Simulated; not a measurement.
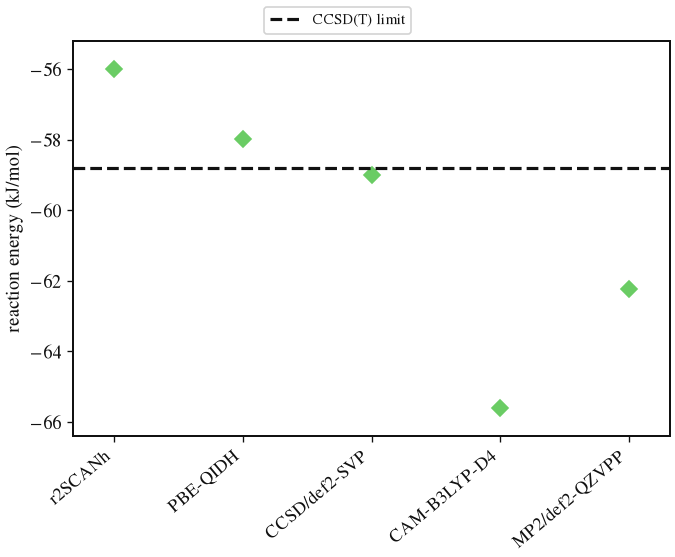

Electronic reaction energy of SnSiH₄OF₂ ([OH][Sn]([F])([F])[SiH3]) + SiH₂OF₂ (O[SiH](F)F) → Si₂H₄OF₂ (F[SiH](F)O[SiH3]) + SnH₂OF₂ ([OH][SnH]([F])[F]) (SMILES in brackets) at several levels (functionals in def2-TZVPP unless a basis is named), isolated molecules at PBE0-D4 triple-zeta geometries, minima by their frequencies, no zero-point or thermal terms. The line is frozen-core CCSD(T) at the basis limit (MP2 extrapolated from triple and quadruple zeta, plus CCSD(T) less MP2 in a smaller set). PBE-QIDH holds a correlation term that converges slowly with the basis, so part of the distance to the limit is basis error. No dispersion term is added to r2SCANh and PBE-QIDH. The distance of CCSD/def2-SVP and MP2/def2-QZVPP to the limit includes basis error. Core potentials past Kr. The limit lies 4.5 kJ/mol from CCSD(T)/def2-TZVPP, so the line itself is uncertain by a part of that.

Q: What range do the values span, the line included?

A: From −65.6 kJ/mol (CAM-B3LYP-D4) to −56.0 kJ/mol (r2SCANh).

Q: What do zero-point energy and temperature add?

A: Zero-point change −4.2 kJ/mol; at 298.15 K and 1 bar the CCSD(T) limit plus thermal terms gives an enthalpy of reaction of −64.7 and a free energy of −66.6 kJ/mol (harmonic PBE0-D4 modes, ideal gas).

Known limits of this run: outer-core shells are correlated without core-valence functions, which makes the correlated values less sure; spin-orbit coupling is left out, and with Sn it can shift these values; one conformer of each flexible molecule.
